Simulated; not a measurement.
SiH4OBrF: several calculations on one system

Part 1: Relaxation

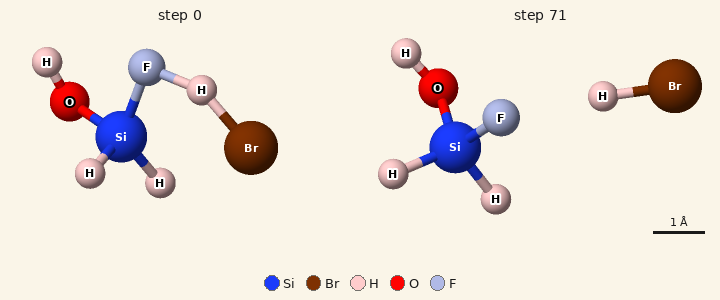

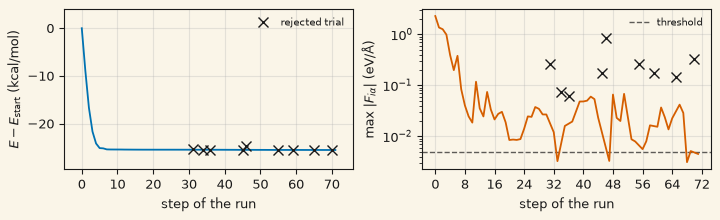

First and last geometry of a relaxation of SiH$_{4}$OBrF (started from a transition state, displaced along its imaginary mode), with the history of the run. The picture is a ball-and-stick view, seen from a free direction.

These are results of RKS PBE0-D4/def2-TZVP, not measurements.

The input:
```yaml
crystal:
  periodic: [false, false, false]
  atoms:
    - {symbol: Si, position_ang: [-0.432778, -0.205515, -0.047677]}
    - {symbol: Br, position_ang: [2.284791, -1.216133, -0.247946]}
    - {symbol: H, position_ang: [-0.498699, -1.054990, -1.277459]}
    - {symbol: H, position_ang: [-0.583103, -1.001792, 1.191461]}
    - {symbol: O, position_ang: [-1.608386, 0.878585, -0.380579]}
    - {symbol: H, position_ang: [1.722076, 0.102008, 0.197724]}
    - {symbol: F, position_ang: [0.704920, 0.854124, 0.369257]}
    - {symbol: H, position_ang: [-1.588821, 1.643715, 0.195217]}
basis:
  gaussian: {orbitals: def2-TZVP}
hamiltonian: {xc: pbe0, dispersion: d4}
relax: {f_tol: 0.005, max_steps: 200}
```

> Did the run converge, and what did it change?

It converged. The atom that moves furthest after the best rigid fit is Br2 (1.75 Å). Largest moves by element: Br 1.75 Å, H 1.24 Å, F 1.08 Å, Si 0.56 Å, O 0.32 Å. Among the contacts that change: Si1–Br2 2.906 → 4.739 Å, Si1–H6 2.190 → 3.420 Å, Br2–F7 2.676 → 3.489 Å, H6–F7 1.277 → 2.071 Å. Bond angles that change, for instance: H3–Si1–F7 128.2° → 107.5°, O5–Si1–F7 97.2° → 110.5°, H3–Si1–O5 100.2° → 106.8°. Among other motions, torsion angles change about Si1–O5 by about 30°. Over 62 accepted moves (71 points after the start) the energy falls by 25.5 kcal/mol. Largest force component: 2.3 eV/Å at the start, 0.0045 eV/Å at the end. The line search rejected the trial steps at points 31, 34, 36, 45, 46, 55, 59, 65 and more of the run, counted from 0. The forces were under the threshold at step 33 (counted from 0), but the run went on from there.

```json
{"step": "0", "E − E(0), kcal/mol": "0.00", "largest force component, eV/Å": "2.2900", "note": ""}
{"step": "1", "E − E(0), kcal/mol": "-8.93", "largest force component, eV/Å": "1.3640", "note": ""}
{"step": "2", "E − E(0), kcal/mol": "-16.67", "largest force component, eV/Å": "1.2620", "note": ""}
{"step": "3", "E − E(0), kcal/mol": "-21.65", "largest force component, eV/Å": "0.9885", "note": ""}
{"step": "4", "E − E(0), kcal/mol": "-24.15", "largest force component, eV/Å": "0.3936", "note": ""}
{"step": "5", "E − E(0), kcal/mol": "-25.11", "largest force component, eV/Å": "0.1987", "note": ""}
{"step": "6", "E − E(0), kcal/mol": "-25.17", "largest force component, eV/Å": "0.3794", "note": ""}
{"step": "7", "E − E(0), kcal/mol": "-25.38", "largest force component, eV/Å": "0.0839", "note": ""}
{"step": "8", "E − E(0), kcal/mol": "-25.40", "largest force component, eV/Å": "0.0402", "note": ""}
{"step": "9", "E − E(0), kcal/mol": "-25.41", "largest force component, eV/Å": "0.0246", "note": ""}
{"step": "10", "E − E(0), kcal/mol": "-25.41", "largest force component, eV/Å": "0.0185", "note": ""}
{"step": "13", "E − E(0), kcal/mol": "-25.43", "largest force component, eV/Å": "0.0245", "note": ""}
{"step": "16", "E − E(0), kcal/mol": "-25.44", "largest force component, eV/Å": "0.0214", "note": ""}
{"step": "20", "E − E(0), kcal/mol": "-25.45", "largest force component, eV/Å": "0.0084", "note": ""}
{"step": "23", "E − E(0), kcal/mol": "-25.45", "largest force component, eV/Å": "0.0088", "note": ""}
{"step": "26", "E − E(0), kcal/mol": "-25.45", "largest force component, eV/Å": "0.0240", "note": ""}
{"step": "29", "E − E(0), kcal/mol": "-25.45", "largest force component, eV/Å": "0.0268", "note": ""}
{"step": "32", "E − E(0), kcal/mol": "-25.45", "largest force component, eV/Å": "0.0120", "note": ""}
{"step": "36", "E − E(0), kcal/mol": "-25.46", "largest force component, eV/Å": "0.0630", "note": "rejected"}
{"step": "39", "E − E(0), kcal/mol": "-25.46", "largest force component, eV/Å": "0.0481", "note": ""}
{"step": "42", "E − E(0), kcal/mol": "-25.47", "largest force component, eV/Å": "0.0600", "note": ""}
{"step": "45", "E − E(0), kcal/mol": "-25.46", "largest force component, eV/Å": "0.1773", "note": "rejected"}
{"step": "49", "E − E(0), kcal/mol": "-25.49", "largest force component, eV/Å": "0.0230", "note": ""}
{"step": "52", "E − E(0), kcal/mol": "-25.49", "largest force component, eV/Å": "0.0243", "note": ""}
{"step": "55", "E − E(0), kcal/mol": "-25.42", "largest force component, eV/Å": "0.2590", "note": "rejected"}
{"step": "58", "E − E(0), kcal/mol": "-25.50", "largest force component, eV/Å": "0.0164", "note": ""}
{"step": "61", "E − E(0), kcal/mol": "-25.50", "largest force component, eV/Å": "0.0367", "note": ""}
{"step": "65", "E − E(0), kcal/mol": "-25.49", "largest force component, eV/Å": "0.1438", "note": "rejected"}
{"step": "68", "E − E(0), kcal/mol": "-25.51", "largest force component, eV/Å": "0.0031", "note": ""}
{"step": "71", "E − E(0), kcal/mol": "-25.51", "largest force component, eV/Å": "0.0045", "note": ""}
```

Part 2: Relaxation

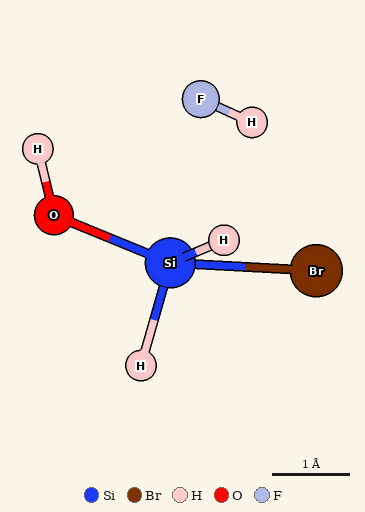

Starting structure of SiH₄OBrF (started from a transition state, displaced along its imaginary mode). Style: ball-and-stick. Shown at a tilt.

All numbers below come from an electronic-structure code, RKS PBE0-D4/def2-TZVP.

Input
```yaml
crystal:
  periodic: [false, false, false]
  atoms:
    - {symbol: Si, position_ang: [-0.353930, -0.516817, -0.200215]}
    - {symbol: Br, position_ang: [1.835847, -1.308739, -0.416997]}
    - {symbol: H, position_ang: [-0.759539, -1.266971, -1.391438]}
    - {symbol: H, position_ang: [-0.560138, -0.995563, 1.186577]}
    - {symbol: O, position_ang: [-1.330694, 0.796516, -0.446433]}
    - {symbol: H, position_ang: [1.626133, 0.631099, 0.463914]}
    - {symbol: F, position_ang: [0.997704, 1.148660, 0.611377]}
    - {symbol: H, position_ang: [-1.455383, 1.511816, 0.193213]}
basis:
  gaussian: {orbitals: def2-TZVP}
hamiltonian: {xc: pbe0, dispersion: d4}
relax: {f_tol: 0.005, max_steps: 200}
```

Q: Predict the outcome.

A: H8 moves most after the best rigid fit: 0.87 Å. Largest moves by element: H 0.87 Å, F 0.75 Å, Si 0.43 Å, Br 0.37 Å, O 0.28 Å. Among the contacts that change: Si1–F7 2.293 → 3.421 Å, Br2–H6 2.141 → 2.383 Å, H6–F7 0.827 → 0.934 Å, Si1–Br2 2.339 → 2.258 Å. Among the angles between lasting bonds that change: Br2–Si1–O5 143.8° → 110.0°, Br2–Si1–H3 90.6° → 107.1°, H3–Si1–O5 97.0° → 108.2°. Among other motions, torsion angles change about Si1–O5 by about 25°. After 14 accepted moves (16 points after the start) the energy has fallen by 33.2 kcal/mol. The largest force component goes from 7.2 to 0.0013 eV/Å. The line search rejected the trial steps at points 7, 12 of the run, counted from 0.

Final geometry:

```xyz
8

Si   -0.6106   -0.8566   -0.2871
Br    1.6280   -1.0229   -0.5281
H    -1.2223   -1.6349   -1.3786
H    -0.8785   -1.4276    1.0507
O    -1.0723    0.6893   -0.4463
H     1.6185    1.0912    0.5708
F     1.1475    1.8134    0.9313
H    -0.6101    1.3481    0.0873
```

After the run, drawn alike:

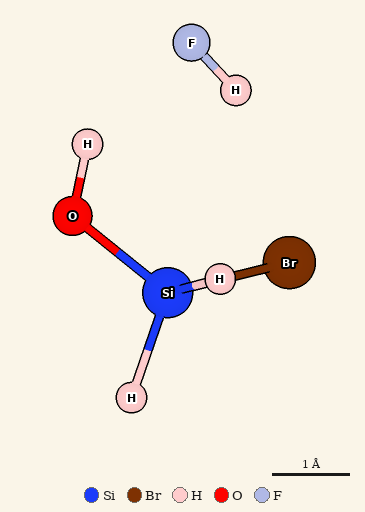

Part 3: Reaction

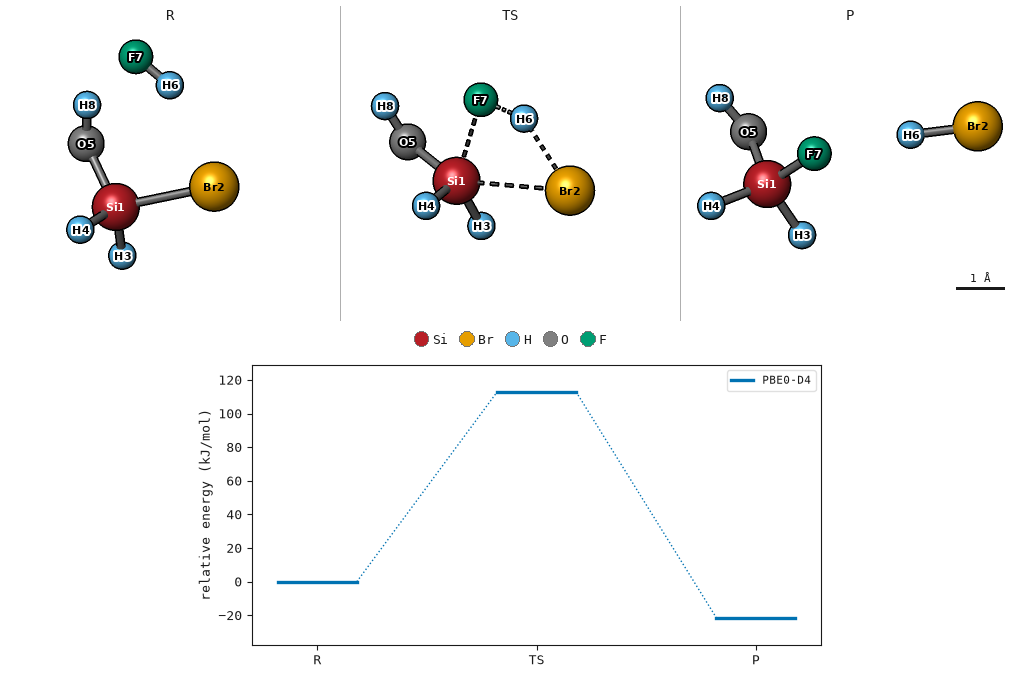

A reaction step of SiH4OBrF, with its energy diagram. A ball-and-stick model, seen at a tilt. Dashed sticks mark bonds that form or break.

Stationary points at PBE0-D4/def2-TZVP, single-point energies with PBE0-D4 (def2-TZVPP where no basis is named). The energies are electronic, without zero-point or thermal terms, and both ends are the minima reached downhill from the saddle, with any fragments still in contact.

> Describe the step and its energetics.

Counted by bonded pieces, R holds HF + SiH₃BrO and P holds HBr + SiH₃OF. From R over the saddle to P, bonds form: Si1–F7 (3.42 → 1.95 → 1.61 Å), Br2–H6 (2.38 → 1.80 → 1.43 Å). Bonds break: Si1–Br2 (2.26 → 2.62 → 4.74 Å), H6–F7 (0.93 → 1.05 → 2.07 Å). The saddle has one imaginary mode, 297i cm⁻¹. With PBE0-D4 the barrier is 112.9 kJ/mol from R and 134.4 kJ/mol from P, and P lies 21.6 kJ/mol below R.

Part 4: Reaction

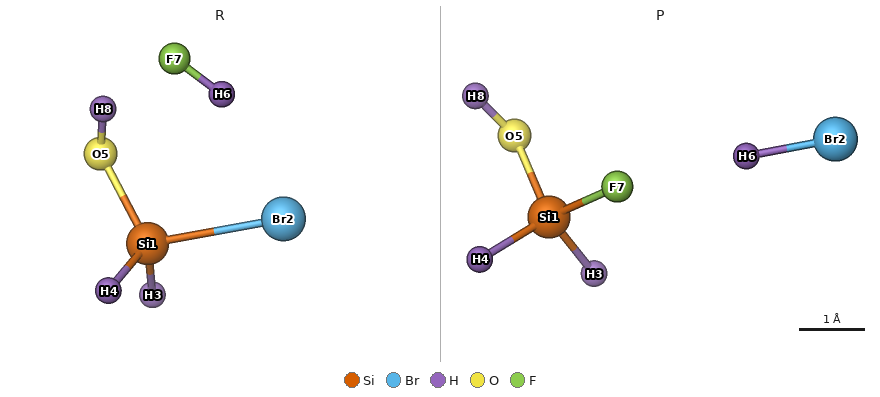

Reactant (R) and product (P) of one elementary step of SiH$_{4}$OBrF. A ball-and-stick model, seen at a tilt.

Stationary points at PBE0-D4/def2-TZVP, single-point energies with wB97X-V, CCSD(T), PBE-D4, B97M-V, r2SCAN0-D4, RPA@PBE (def2-TZVPP where no basis is named). The energies are electronic, without zero-point or thermal terms, and both ends are the minima reached downhill from the saddle, with any fragments still in contact.

R:
```xyz
8

Si   -0.6126   -0.8568   -0.2821
Br    1.6254   -1.0289   -0.5241
H    -1.2268   -1.6396   -1.3691
H    -0.8806   -1.4203    1.0588
O    -1.0713    0.6892   -0.4489
H     1.6212    1.0909    0.5638
F     1.1519    1.8158    0.9209
H    -0.6073    1.3497    0.0808
```

P:
```xyz
8

Si   -0.9383   -0.3056    0.1686
Br    3.7054   -0.2745   -0.7752
H    -0.8994   -1.3304   -0.8881
H    -1.7511   -0.6763    1.3484
O    -1.4561    1.0695   -0.5276
H     2.4706   -0.1768   -0.0703
F     0.5590   -0.1259    0.7240
H    -1.6900    1.8200    0.0201
```

What is the transition state like, and how high is the barrier?

Answer. Counted by bonded pieces, R holds HF + SiH₃BrO and P holds HBr + SiH₃OF. From R over the saddle to P, bonds form: Si1–F7 (3.42 → 1.95 → 1.61 Å), Br2–H6 (2.38 → 1.80 → 1.43 Å). Bonds break: Si1–Br2 (2.26 → 2.62 → 4.74 Å), H6–F7 (0.93 → 1.05 → 2.07 Å). The saddle has one imaginary mode, 297i cm⁻¹. With wB97X-V the barrier is 28.5 kcal/mol from R and 36.4 kcal/mol from P, and P lies 7.9 kcal/mol below R.

```
     level  barrier from R (kcal/mol)  barrier from P (kcal/mol)  P less R (kcal/mol)
   wB97X-V                       28.5                       36.4                 −7.9
   CCSD(T)                       30.0                       38.8                 −8.8
    PBE-D4                       23.7                       28.1                 −4.4
    B97M-V                       28.8                       37.9                 −9.1
r2SCAN0-D4                       27.6                       34.4                 −6.8
   RPA@PBE                       29.0                       39.3                −10.3
```

Saddle geometry:

```xyz
8

Si   -0.3934   -0.3612   -0.1239
Br    2.0603   -1.2624   -0.3325
H    -0.6291   -1.1610   -1.3344
H    -0.5716   -0.9987    1.1890
O    -1.4695    0.8376   -0.4135
H     1.6741    0.3666    0.3308
F     0.8513    1.0014    0.4903
H    -1.5221    1.5778    0.1942
```

The saddle point in the same view, with dashed sticks for the bonds that form or break:

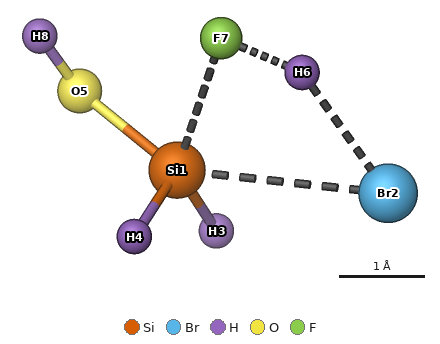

Run times: 26 timed runs behind this (inputs of 8 atoms) took 1.2 s to 2.6 min of wall time each (median 5.5 s), on 4 threads (processor not recorded). Of these: PBE-D4/def2-TZVPP (3 runs), 1.2 to 1.6 s each; PBE0-D4/def2-TZVPP (3 runs), 2.3 to 2.4 s each; wB97X-V/def2-TZVPP (3 runs), 5.5 to 6 s each; B97M-V/def2-TZVPP (3 runs), 6 to 7.5 s each; CCSD(T)/def2-TZVPP (3 runs), 96 to 98 s each; PBE0-D4/def2-TZVP (2 runs), 43 s to 2.6 min each. Each time covers all that its run computed. The program was a development build.
